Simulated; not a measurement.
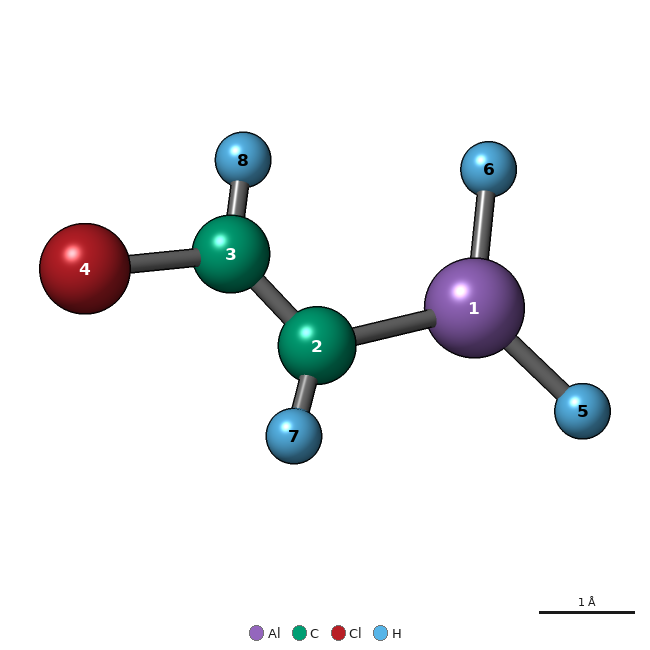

Orthographic view with a scale bar. The geometry was computed by an optimisation with PBE0-D4/def2-TZVP. No frequency run is at hand to confirm it as a minimum.

Give an XYZ file in the frame of the picture: x to the right, y up, z towards the viewer, origin at the mean of the atomic positions.

```xyz
8
C2H4AlCl
Al   1.42  -0.15  -0.61
C   -0.24  -0.54   0.31
C   -1.15   0.42   0.38
Cl  -2.69   0.27   1.15
H    2.57  -1.24  -0.75
H    1.57   1.32  -1.21
H   -0.48  -1.50   0.76
H   -1.02   1.42  -0.04
```

Time and hardware: the PBE0-D4/def2-TZVP run behind this (8 atoms in its input) needed 33 s on 2 threads of Arm Neoverse V1. The host was shared, and the program was a development build.
